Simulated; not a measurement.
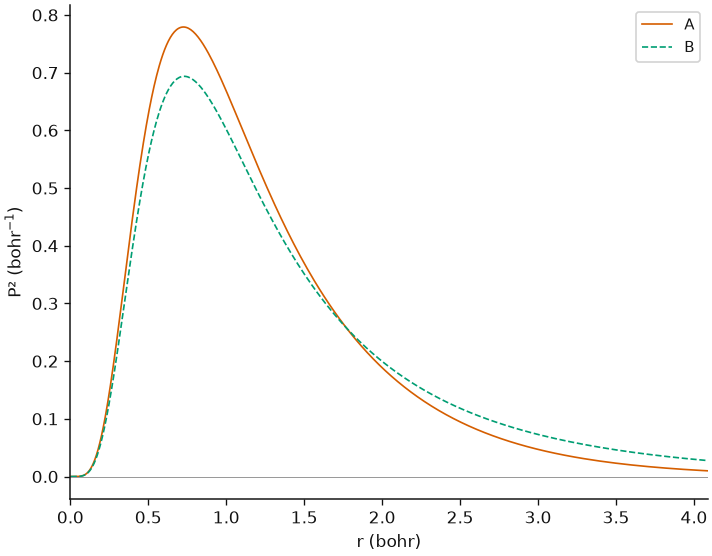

Two charge states of iron were computed: Fe in [Ar] 3d8 (both spins equally filled); Fe⁺ in [Ar] 3d7 (3d: 4 up, 3 down). All numbers are computed, not measured: scalar-relativistic Kohn-Sham, PBEsol, spin-polarised, spherical densities, finite nucleus (the in-house radial solver).

The plot shows P² of the 3d down orbital in both runs (large components where relativistic).

Assign A and B.

Answer. A is Fe⁺ in [Ar] 3d7 (3d: 4 up, 3 down) (⟨r⟩ = 1.23 bohr, eigenvalue −11.0 eV); B is Fe in [Ar] 3d8 (both spins equally filled) (⟨r⟩ = 1.46 bohr, eigenvalue −1.63 eV). Fewer electrons screen less, so the orbital shrinks.

Cost: of two timed runs behind this, the shorter needed 0.15 s of wall time and the longer 0.23 s, on one thread of AMD EPYC 7R43. The hosts were shared with other jobs.
